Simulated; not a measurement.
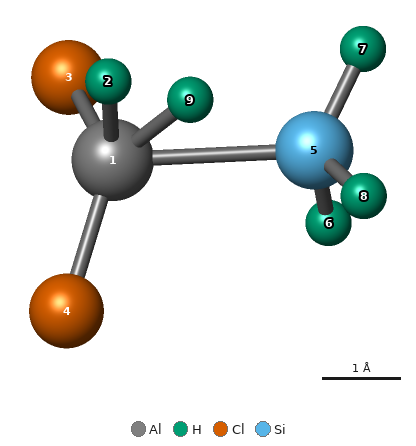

**Figure 1.** The structure as given in the input (ball-and-stick view, seen at a tilt; atoms are numbered from 1 in the order of the input). Sticks mark near contacts.

**Run report: AlSiH₅Cl₂, molecular dynamics (part 1 of 5)**

System: AlSiH₅Cl₂.
Method: RKS PBE0/cc-pVDZ.

It belongs to a series of runs on one base structure; here: dynamics from the highest image of the converged band. Figures and captions count atoms from 1; the log counts them from 0 in places.

## Input
```yaml
crystal:
  periodic: [false, false, false]
  atoms:
    - { symbol: Al, position_ang: [-0.059539, -0.212442, -0.027984] }
    - { symbol: H, position_ang: [0.264676, 0.401549, 1.54565] }
    - { symbol: Cl, position_ang: [1.606182, 0.077819, -1.294872] }
    - { symbol: Cl, position_ang: [-2.083157, 0.113634, -0.540297] }
    - { symbol: Si, position_ang: [0.138016, -2.611999, 1.018408] }
    - { symbol: H, position_ang: [-0.208213, -3.272559, -0.287848] }
    - { symbol: H, position_ang: [1.507507, -3.046387, 1.439718] }
    - { symbol: H, position_ang: [-0.874726, -3.011406, 2.046895] }
    - { symbol: H, position_ang: [0.251152, -0.731909, 1.522231] }
basis:
  gaussian: { orbitals: cc-pVDZ }
hamiltonian:
  xc: pbe0
md:
  timestep: 0.5
  n_steps: 200
  ensemble: nve
  temperature: 100.0
  initial_velocities: maxwell_boltzmann
  seed: 3702
```

Hardware: 2 threads of Intel Xeon @ 2.50GHz (Skylake/Cascade Lake), 189 GiB of memory available, shared host.

Run as:
```bash
dft run input.yaml --threads 2 --pin off --max-ram 3072MiB --backend cpu --events-out ev --progress --plain --runs-dir out
```

## Log
```
Engine: dft, x86_64-unknown-linux-gnu
Functional definition: PBE0
  parameter a = 0.25
  parameter kappa = 0.804
  parameter beta = 0.06672455060314922
  exchange = (1 - a)*pbe_x(kappa = kappa, mu = beta*pi^2/3) + a*exact_x
  correlation = pbe_c(beta = beta)
1083 factors; integrals over basis functions are off by at most 3.7e-4 eV
mean field evaluation 1: about -39587.4916 eV, gradient 1.6e1 eV
mean field evaluation 2: about -39587.6506 eV, gradient 1.4e1 eV
mean field evaluation 4: about -39588.2422 eV, gradient 4.9e-1 eV
mean field evaluation 8: about -39588.2639 eV, gradient 1.5e-2 eV
mean field -39588.26387459 eV, -1454.8418635020 hartree, gradient 4.6e-5 eV, S^2 0.000000; 0 other end points of the search recorded, 0 dependent functions left out
the calculation of the forces begins
reference -39588.26390677 eV, -1454.8418646847 hartree; 33, 33 occupied and 64, 64 virtual orbitals, 1083 factors
md step     0: t =     0.00 fs  T =   100.0 K  F+E_penalty+E_count = -39588.26387459 eV  E_kin = 0.090482 eV  conserved = -39588.17339259 eV  (24 SCF iters)
these checks for a lower state are left out or cut short: starts, cluster_reference, orbital_swaps, neighbouring_geometries, increment
1083 factors; integrals over basis functions are off by at most 3.8e-4 eV
mean field evaluation 16: about -39588.2415 eV, gradient 2.6e-1 eV
mean field -39588.26294496 eV, -1454.8418293388 hartree, gradient 2.1e-5 eV, S^2 0.000000; 0 other end points of the search recorded, 0 dependent functions left out
the calculation of the forces begins
reference -39588.26297714 eV, -1454.8418305214 hartree; 33, 33 occupied and 64, 64 virtual orbitals, 1083 factors
md step     1: t =     0.50 fs  T =    99.0 K  F+E_penalty+E_count = -39588.26294496 eV  E_kin = 0.089558 eV  conserved = -39588.17338716 eV  (22 SCF iters)
[... from here on the SCF iterations and repeated set-up lines of each step are left out, up to the last step ...]
md step     2: t =     1.00 fs  T =    96.0 K  F+E_penalty+E_count = -39588.26024146 eV  E_kin = 0.086870 eV  conserved = -39588.17337178 eV  (22 SCF iters)
md step     3: t =     1.50 fs  T =    91.4 K  F+E_penalty+E_count = -39588.25600718 eV  E_kin = 0.082659 eV  conserved = -39588.17334859 eV  (22 SCF iters)
md step     4: t =     2.00 fs  T =    85.4 K  F+E_penalty+E_count = -39588.25061008 eV  E_kin = 0.077290 eV  conserved = -39588.17332048 eV  (21 SCF iters)
md step     5: t =     2.50 fs  T =    78.7 K  F+E_penalty+E_count = -39588.24449508 eV  E_kin = 0.071204 eV  conserved = -39588.17329124 eV  (22 SCF iters)
md step     6: t =     3.00 fs  T =    71.7 K  F+E_penalty+E_count = -39588.23812542 eV  E_kin = 0.064861 eV  conserved = -39588.17326458 eV  (22 SCF iters)
md step     7: t =     3.50 fs  T =    64.9 K  F+E_penalty+E_count = -39588.23192507 eV  E_kin = 0.058682 eV  conserved = -39588.17324332 eV  (22 SCF iters)
md step     8: t =     4.00 fs  T =    58.6 K  F+E_penalty+E_count = -39588.22623316 eV  E_kin = 0.053004 eV  conserved = -39588.17322924 eV  (22 SCF iters)
md step     9: t =     4.50 fs  T =    53.1 K  F+E_penalty+E_count = -39588.22127757 eV  E_kin = 0.048055 eV  conserved = -39588.17322217 eV  (22 SCF iters)
md step    10: t =     5.00 fs  T =    48.6 K  F+E_penalty+E_count = -39588.21717430 eV  E_kin = 0.043953 eV  conserved = -39588.17322088 eV  (22 SCF iters)
md step    11: t =     5.50 fs  T =    45.0 K  F+E_penalty+E_count = -39588.21394826 eV  E_kin = 0.040725 eV  conserved = -39588.17322310 eV  (22 SCF iters)
md step    12: t =     6.00 fs  T =    42.4 K  F+E_penalty+E_count = -39588.21157017 eV  E_kin = 0.038344 eV  conserved = -39588.17322568 eV  (22 SCF iters)
md step    13: t =     6.50 fs  T =    40.6 K  F+E_penalty+E_count = -39588.21000151 eV  E_kin = 0.036775 eV  conserved = -39588.17322627 eV  (23 SCF iters)
md step    14: t =     7.00 fs  T =    39.8 K  F+E_penalty+E_count = -39588.20923462 eV  E_kin = 0.036012 eV  conserved = -39588.17322284 eV  (23 SCF iters)
md step    15: t =     7.50 fs  T =    39.9 K  F+E_penalty+E_count = -39588.20932382 eV  E_kin = 0.036109 eV  conserved = -39588.17321448 eV  (23 SCF iters)
md step    16: t =     8.00 fs  T =    41.1 K  F+E_penalty+E_count = -39588.21040172 eV  E_kin = 0.037201 eV  conserved = -39588.17320119 eV  (22 SCF iters)
md step    17: t =     8.50 fs  T =    43.7 K  F+E_penalty+E_count = -39588.21268112 eV  E_kin = 0.039498 eV  conserved = -39588.17318351 eV  (23 SCF iters)
md step    18: t =     9.00 fs  T =    47.8 K  F+E_penalty+E_count = -39588.21644583 eV  E_kin = 0.043283 eV  conserved = -39588.17316266 eV  (23 SCF iters)
md step    19: t =     9.50 fs  T =    54.0 K  F+E_penalty+E_count = -39588.22203322 eV  E_kin = 0.048893 eV  conserved = -39588.17314002 eV  (23 SCF iters)
md step    20: t =    10.00 fs  T =    62.7 K  F+E_penalty+E_count = -39588.22981410 eV  E_kin = 0.056697 eV  conserved = -39588.17311705 eV  (23 SCF iters)
md step    21: t =    10.50 fs  T =    74.1 K  F+E_penalty+E_count = -39588.24017262 eV  E_kin = 0.067078 eV  conserved = -39588.17309469 eV  (26 SCF iters)
md step    22: t =    11.00 fs  T =    88.9 K  F+E_penalty+E_count = -39588.25349017 eV  E_kin = 0.080416 eV  conserved = -39588.17307376 eV  (23 SCF iters)
md step    23: t =    11.50 fs  T =   107.3 K  F+E_penalty+E_count = -39588.27013288 eV  E_kin = 0.097078 eV  conserved = -39588.17305526 eV  (23 SCF iters)
md step    24: t =    12.00 fs  T =   129.7 K  F+E_penalty+E_count = -39588.29044055 eV  E_kin = 0.117400 eV  conserved = -39588.17304032 eV  (23 SCF iters)
md step    25: t =    12.50 fs  T =   156.6 K  F+E_penalty+E_count = -39588.31471373 eV  E_kin = 0.141683 eV  conserved = -39588.17303082 eV  (23 SCF iters)
md step    26: t =    13.00 fs  T =   188.1 K  F+E_penalty+E_count = -39588.34319051 eV  E_kin = 0.170160 eV  conserved = -39588.17303012 eV  (23 SCF iters)
md step    27: t =    13.50 fs  T =   224.3 K  F+E_penalty+E_count = -39588.37600245 eV  E_kin = 0.202959 eV  conserved = -39588.17304387 eV  (23 SCF iters)
md step    28: t =    14.00 fs  T =   265.3 K  F+E_penalty+E_count = -39588.41309811 eV  E_kin = 0.240017 eV  conserved = -39588.17308112 eV  (23 SCF iters)
md step    29: t =    14.50 fs  T =   310.5 K  F+E_penalty+E_count = -39588.45412223 eV  E_kin = 0.280969 eV  conserved = -39588.17315293 eV  (23 SCF iters)
md step    30: t =    15.00 fs  T =   359.2 K  F+E_penalty+E_count = -39588.49825635 eV  E_kin = 0.324984 eV  conserved = -39588.17327275 eV  (23 SCF iters)
md step    31: t =    15.50 fs  T =   409.6 K  F+E_penalty+E_count = -39588.54403745 eV  E_kin = 0.370585 eV  conserved = -39588.17345201 eV  (23 SCF iters)
md step    32: t =    16.00 fs  T =   459.2 K  F+E_penalty+E_count = -39588.58921276 eV  E_kin = 0.415521 eV  conserved = -39588.17369215 eV  (23 SCF iters)
md step    33: t =    16.50 fs  T =   504.8 K  F+E_penalty+E_count = -39588.63073689 eV  E_kin = 0.456760 eV  conserved = -39588.17397660 eV  (23 SCF iters)
md step    34: t =    17.00 fs  T =   542.4 K  F+E_penalty+E_count = -39588.66504852 eV  E_kin = 0.490789 eV  conserved = -39588.17425957 eV  (21 SCF iters)
md step    35: t =    17.50 fs  T =   568.4 K  F+E_penalty+E_count = -39588.68876472 eV  E_kin = 0.514300 eV  conserved = -39588.17446490 eV  (27 SCF iters)
md step    36: t =    18.00 fs  T =   580.6 K  F+E_penalty+E_count = -39588.69980321 eV  E_kin = 0.525302 eV  conserved = -39588.17450104 eV  (27 SCF iters)
md step    37: t =    18.50 fs  T =   579.6 K  F+E_penalty+E_count = -39588.69870255 eV  E_kin = 0.524408 eV  conserved = -39588.17429429 eV  (27 SCF iters)
md step    38: t =    19.00 fs  T =   570.0 K  F+E_penalty+E_count = -39588.68961170 eV  E_kin = 0.515769 eV  conserved = -39588.17384298 eV  (28 SCF iters)
md step    39: t =    19.50 fs  T =   560.2 K  F+E_penalty+E_count = -39588.68018040 eV  E_kin = 0.506921 eV  conserved = -39588.17325916 eV  (28 SCF iters)
md step    40: t =    20.00 fs  T =   560.4 K  F+E_penalty+E_count = -39588.67977945 eV  E_kin = 0.507025 eV  conserved = -39588.17275400 eV  (27 SCF iters)
md step    41: t =    20.50 fs  T =   578.8 K  F+E_penalty+E_count = -39588.69630281 eV  E_kin = 0.523752 eV  conserved = -39588.17255120 eV  (23 SCF iters)
md step    42: t =    21.00 fs  T =   619.0 K  F+E_penalty+E_count = -39588.73286669 eV  E_kin = 0.560106 eV  conserved = -39588.17276094 eV  (21 SCF iters)
md step    43: t =    21.50 fs  T =   677.4 K  F+E_penalty+E_count = -39588.78620068 eV  E_kin = 0.612889 eV  conserved = -39588.17331126 eV  (25 SCF iters)
md step    44: t =    22.00 fs  T =   744.6 K  F+E_penalty+E_count = -39588.84772400 eV  E_kin = 0.673735 eV  conserved = -39588.17398902 eV  (28 SCF iters)
md step    45: t =    22.50 fs  T =   809.2 K  F+E_penalty+E_count = -39588.90672026 eV  E_kin = 0.732161 eV  conserved = -39588.17455912 eV  (28 SCF iters)
md step    46: t =    23.00 fs  T =   861.0 K  F+E_penalty+E_count = -39588.95390964 eV  E_kin = 0.779041 eV  conserved = -39588.17486831 eV  (28 SCF iters)
md step    47: t =    23.50 fs  T =   894.1 K  F+E_penalty+E_count = -39588.98386456 eV  E_kin = 0.808983 eV  conserved = -39588.17488177 eV  (28 SCF iters)
md step    48: t =    24.00 fs  T =   907.4 K  F+E_penalty+E_count = -39588.99567931 eV  E_kin = 0.821024 eV  conserved = -39588.17465566 eV  (28 SCF iters)
md step    49: t =    24.50 fs  T =   904.0 K  F+E_penalty+E_count = -39588.99223324 eV  E_kin = 0.817945 eV  conserved = -39588.17428798 eV  (28 SCF iters)
md step    50: t =    25.00 fs  T =   889.5 K  F+E_penalty+E_count = -39588.97875216 eV  E_kin = 0.804873 eV  conserved = -39588.17387936 eV  (28 SCF iters)
md step    51: t =    25.50 fs  T =   870.6 K  F+E_penalty+E_count = -39588.96127265 eV  E_kin = 0.787763 eV  conserved = -39588.17350925 eV  (27 SCF iters)
md step    52: t =    26.00 fs  T =   853.4 K  F+E_penalty+E_count = -39588.94538292 eV  E_kin = 0.772154 eV  conserved = -39588.17322884 eV  (28 SCF iters)
md step    53: t =    26.50 fs  T =   842.5 K  F+E_penalty+E_count = -39588.93539248 eV  E_kin = 0.762334 eV  conserved = -39588.17305880 eV  (28 SCF iters)
md step    54: t =    27.00 fs  T =   841.0 K  F+E_penalty+E_count = -39588.93395339 eV  E_kin = 0.760957 eV  conserved = -39588.17299689 eV  (21 SCF iters)
md step    55: t =    27.50 fs  T =   849.9 K  F+E_penalty+E_count = -39588.94205390 eV  E_kin = 0.769031 eV  conserved = -39588.17302329 eV  (21 SCF iters)
md step    56: t =    28.00 fs  T =   868.9 K  F+E_penalty+E_count = -39588.95927987 eV  E_kin = 0.786169 eV  conserved = -39588.17311120 eV  (28 SCF iters)
md step    57: t =    28.50 fs  T =   896.3 K  F+E_penalty+E_count = -39588.98420772 eV  E_kin = 0.810975 eV  conserved = -39588.17323317 eV  (28 SCF iters)
md step    58: t =    29.00 fs  T =   930.0 K  F+E_penalty+E_count = -39589.01481687 eV  E_kin = 0.841450 eV  conserved = -39588.17336720 eV  (28 SCF iters)
md step    59: t =    29.50 fs  T =   967.4 K  F+E_penalty+E_count = -39589.04883493 eV  E_kin = 0.875336 eV  conserved = -39588.17349896 eV  (28 SCF iters)
md step    60: t =    30.00 fs  T =  1006.1 K  F+E_penalty+E_count = -39589.08397923 eV  E_kin = 0.910359 eV  conserved = -39588.17362018 eV  (27 SCF iters)
md step    61: t =    30.50 fs  T =  1043.7 K  F+E_penalty+E_count = -39589.11810270 eV  E_kin = 0.944375 eV  conserved = -39588.17372776 eV  (27 SCF iters)
md step    62: t =    31.00 fs  T =  1078.1 K  F+E_penalty+E_count = -39589.14927021 eV  E_kin = 0.975450 eV  conserved = -39588.17382046 eV  (25 SCF iters)
md step    63: t =    31.50 fs  T =  1107.3 K  F+E_penalty+E_count = -39589.17580405 eV  E_kin = 1.001909 eV  conserved = -39588.17389501 eV  (28 SCF iters)
md step    64: t =    32.00 fs  T =  1129.9 K  F+E_penalty+E_count = -39589.19634284 eV  E_kin = 1.022396 eV  conserved = -39588.17394659 eV  (28 SCF iters)
md step    65: t =    32.50 fs  T =  1144.9 K  F+E_penalty+E_count = -39589.20993576 eV  E_kin = 1.035970 eV  conserved = -39588.17396580 eV  (28 SCF iters)
md step    66: t =    33.00 fs  T =  1151.9 K  F+E_penalty+E_count = -39589.21618640 eV  E_kin = 1.042244 eV  conserved = -39588.17394230 eV  (28 SCF iters)
md step    67: t =    33.50 fs  T =  1151.1 K  F+E_penalty+E_count = -39589.21541263 eV  E_kin = 1.041546 eV  conserved = -39588.17386678 eV  (28 SCF iters)
md step    68: t =    34.00 fs  T =  1143.9 K  F+E_penalty+E_count = -39589.20877682 eV  E_kin = 1.035040 eV  conserved = -39588.17373653 eV  (28 SCF iters)
md step    69: t =    34.50 fs  T =  1132.5 K  F+E_penalty+E_count = -39589.19831210 eV  E_kin = 1.024752 eV  conserved = -39588.17355990 eV  (28 SCF iters)
md step    70: t =    35.00 fs  T =  1120.0 K  F+E_penalty+E_count = -39589.18677442 eV  E_kin = 1.013415 eV  conserved = -39588.17335933 eV  (28 SCF iters)
md step    71: t =    35.50 fs  T =  1109.7 K  F+E_penalty+E_count = -39589.17728341 eV  E_kin = 1.004114 eV  conserved = -39588.17316930 eV  (27 SCF iters)
md step    72: t =    36.00 fs  T =  1104.9 K  F+E_penalty+E_count = -39589.17278940 eV  E_kin = 0.999762 eV  conserved = -39588.17302753 eV  (28 SCF iters)
md step    73: t =    36.50 fs  T =  1108.0 K  F+E_penalty+E_count = -39589.17549032 eV  E_kin = 1.002526 eV  conserved = -39588.17296429 eV  (28 SCF iters)
md step    74: t =    37.00 fs  T =  1120.0 K  F+E_penalty+E_count = -39589.18636745 eV  E_kin = 1.013375 eV  conserved = -39588.17299196 eV  (22 SCF iters)
md step    75: t =    37.50 fs  T =  1140.4 K  F+E_penalty+E_count = -39589.20499334 eV  E_kin = 1.031892 eV  conserved = -39588.17310088 eV  (22 SCF iters)
md step    76: t =    38.00 fs  T =  1167.5 K  F+E_penalty+E_count = -39589.22967303 eV  E_kin = 1.056410 eV  conserved = -39588.17326299 eV  (22 SCF iters)
md step    77: t =    38.50 fs  T =  1198.5 K  F+E_penalty+E_count = -39589.25786339 eV  E_kin = 1.084421 eV  conserved = -39588.17344226 eV  (27 SCF iters)
md step    78: t =    39.00 fs  T =  1230.2 K  F+E_penalty+E_count = -39589.28672534 eV  E_kin = 1.113121 eV  conserved = -39588.17360468 eV  (27 SCF iters)
md step    79: t =    39.50 fs  T =  1259.8 K  F+E_penalty+E_count = -39589.31365122 eV  E_kin = 1.139925 eV  conserved = -39588.17372631 eV  (27 SCF iters)
md step    80: t =    40.00 fs  T =  1285.2 K  F+E_penalty+E_count = -39589.33664803 eV  E_kin = 1.162852 eV  conserved = -39588.17379573 eV  (28 SCF iters)
md step    81: t =    40.50 fs  T =  1304.9 K  F+E_penalty+E_count = -39589.35453057 eV  E_kin = 1.180718 eV  conserved = -39588.17381258 eV  (25 SCF iters)
md step    82: t =    41.00 fs  T =  1318.7 K  F+E_penalty+E_count = -39589.36693899 eV  E_kin = 1.193154 eV  conserved = -39588.17378491 eV  (28 SCF iters)
md step    83: t =    41.50 fs  T =  1326.8 K  F+E_penalty+E_count = -39589.37422739 eV  E_kin = 1.200503 eV  conserved = -39588.17372471 eV  (28 SCF iters)
md step    84: t =    42.00 fs  T =  1330.3 K  F+E_penalty+E_count = -39589.37728358 eV  E_kin = 1.203638 eV  conserved = -39588.17364515 eV  (28 SCF iters)
md step    85: t =    42.50 fs  T =  1330.4 K  F+E_penalty+E_count = -39589.37732636 eV  E_kin = 1.203769 eV  conserved = -39588.17355779 eV  (28 SCF iters)
md step    86: t =    43.00 fs  T =  1328.7 K  F+E_penalty+E_count = -39589.37571652 eV  E_kin = 1.202244 eV  conserved = -39588.17347288 eV  (22 SCF iters)
md step    87: t =    43.50 fs  T =  1326.7 K  F+E_penalty+E_count = -39589.37379433 eV  E_kin = 1.200397 eV  conserved = -39588.17339753 eV  (21 SCF iters)
md step    88: t =    44.00 fs  T =  1325.6 K  F+E_penalty+E_count = -39589.37275519 eV  E_kin = 1.199417 eV  conserved = -39588.17333779 eV  (23 SCF iters)
md step    89: t =    44.50 fs  T =  1326.5 K  F+E_penalty+E_count = -39589.37355393 eV  E_kin = 1.200257 eV  conserved = -39588.17329743 eV  (23 SCF iters)
md step    90: t =    45.00 fs  T =  1330.2 K  F+E_penalty+E_count = -39589.37683716 eV  E_kin = 1.203558 eV  conserved = -39588.17327930 eV  (23 SCF iters)
md step    91: t =    45.50 fs  T =  1336.8 K  F+E_penalty+E_count = -39589.38289296 eV  E_kin = 1.209607 eV  conserved = -39588.17328622 eV  (23 SCF iters)
md step    92: t =    46.00 fs  T =  1346.4 K  F+E_penalty+E_count = -39589.39161257 eV  E_kin = 1.218293 eV  conserved = -39588.17331997 eV  (23 SCF iters)
md step    93: t =    46.50 fs  T =  1358.4 K  F+E_penalty+E_count = -39589.40246677 eV  E_kin = 1.229086 eV  conserved = -39588.17338056 eV  (23 SCF iters)
md step    94: t =    47.00 fs  T =  1371.6 K  F+E_penalty+E_count = -39589.41450644 eV  E_kin = 1.241040 eV  conserved = -39588.17346639 eV  (23 SCF iters)
md step    95: t =    47.50 fs  T =  1384.6 K  F+E_penalty+E_count = -39589.42640031 eV  E_kin = 1.252828 eV  conserved = -39588.17357207 eV  (27 SCF iters)
md step    96: t =    48.00 fs  T =  1395.7 K  F+E_penalty+E_count = -39589.43653384 eV  E_kin = 1.262847 eV  conserved = -39588.17368686 eV  (28 SCF iters)
md step    97: t =    48.50 fs  T =  1402.9 K  F+E_penalty+E_count = -39589.44318844 eV  E_kin = 1.269395 eV  conserved = -39588.17379343 eV  (28 SCF iters)
md step    98: t =    49.00 fs  T =  1404.6 K  F+E_penalty+E_count = -39589.44481054 eV  E_kin = 1.270940 eV  conserved = -39588.17387028 eV  (28 SCF iters)
md step    99: t =    49.50 fs  T =  1399.7 K  F+E_penalty+E_count = -39589.44034579 eV  E_kin = 1.266451 eV  conserved = -39588.17389464 eV  (28 SCF iters)
md step   100: t =    50.00 fs  T =  1387.8 K  F+E_penalty+E_count = -39589.42958049 eV  E_kin = 1.255732 eV  conserved = -39588.17384895 eV  (28 SCF iters)
md step   101: t =    50.50 fs  T =  1370.1 K  F+E_penalty+E_count = -39589.41338915 eV  E_kin = 1.239659 eV  conserved = -39588.17373001 eV  (25 SCF iters)
md step   102: t =    51.00 fs  T =  1348.6 K  F+E_penalty+E_count = -39589.39376291 eV  E_kin = 1.220209 eV  conserved = -39588.17355386 eV  (28 SCF iters)
md step   103: t =    51.50 fs  T =  1326.4 K  F+E_penalty+E_count = -39589.37353292 eV  E_kin = 1.200175 eV  conserved = -39588.17335815 eV  (28 SCF iters)
md step   104: t =    52.00 fs  T =  1307.0 K  F+E_penalty+E_count = -39589.35578241 eV  E_kin = 1.182590 eV  conserved = -39588.17319230 eV  (23 SCF iters)
md step   105: t =    52.50 fs  T =  1293.1 K  F+E_penalty+E_count = -39589.34308838 eV  E_kin = 1.169987 eV  conserved = -39588.17310130 eV  (22 SCF iters)
md step   106: t =    53.00 fs  T =  1286.1 K  F+E_penalty+E_count = -39589.33683882 eV  E_kin = 1.163730 eV  conserved = -39588.17310873 eV  (23 SCF iters)
md step   107: t =    53.50 fs  T =  1286.1 K  F+E_penalty+E_count = -39589.33687900 eV  E_kin = 1.163671 eV  conserved = -39588.17320766 eV  (23 SCF iters)
md step   108: t =    54.00 fs  T =  1291.1 K  F+E_penalty+E_count = -39589.34161727 eV  E_kin = 1.168252 eV  conserved = -39588.17336555 eV  (23 SCF iters)
md step   109: t =    54.50 fs  T =  1298.6 K  F+E_penalty+E_count = -39589.34852373 eV  E_kin = 1.174986 eV  conserved = -39588.17353802 eV  (23 SCF iters)
md step   110: t =    55.00 fs  T =  1305.4 K  F+E_penalty+E_count = -39589.35481058 eV  E_kin = 1.181125 eV  conserved = -39588.17368574 eV  (27 SCF iters)
md step   111: t =    55.50 fs  T =  1308.8 K  F+E_penalty+E_count = -39589.35804974 eV  E_kin = 1.184266 eV  conserved = -39588.17378385 eV  (27 SCF iters)
```

The PBE0/cc-pVDZ dynamics run behind this (9 atoms in its input) took 20 min on 2 threads of Intel Xeon at 2.5 GHz (Skylake/Cascade Lake). The machine was shared with other jobs. The program was a development build.
